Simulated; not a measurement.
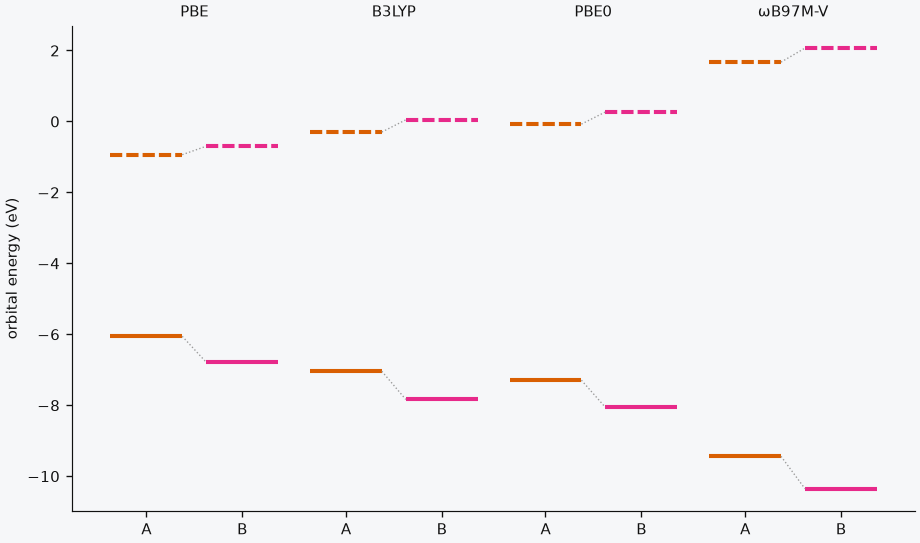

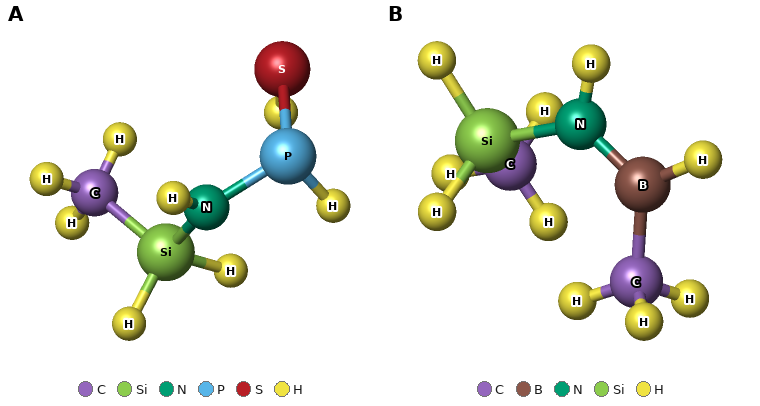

One change: A, CH₈NPSSi (SMILES C[SiH2]NPS), becomes B, C₂H₁₀BNSi (SMILES CBN[SiH2]C). PH₂S (bound through P) on N is replaced by CH₄B (bound through B). HOMO (solid) and LUMO (dashed) computed in def2-TZVPP at PBE0-D4/def2-TZVP geometries, both minima by their frequencies, gas phase. Empty levels above zero depend strongly on the basis.

What does the change do to HOMO and LUMO?

PBE: the HOMO falls by 0.73 eV, the LUMO rises by 0.24 eV, and the separation goes from 5.12 to 6.09 eV. B3LYP: the HOMO falls by 0.80 eV, the LUMO rises by 0.34 eV, and the separation goes from 6.74 to 7.88 eV. PBE0: the HOMO falls by 0.76 eV, the LUMO rises by 0.34 eV, and the separation goes from 7.22 to 8.33 eV. ωB97M-V: the HOMO falls by 0.91 eV, the LUMO rises by 0.39 eV, and the separation goes from 11.11 to 12.42 eV.

Do the functionals agree on the effect?

They agree on the direction for both levels; the HOMO shift lies between −0.91 and −0.73 eV and the LUMO shift between 0.24 and 0.39 eV, while the separations themselves differ by up to 6.3 eV between functionals.

Caveats: one conformer of each flexible molecule.
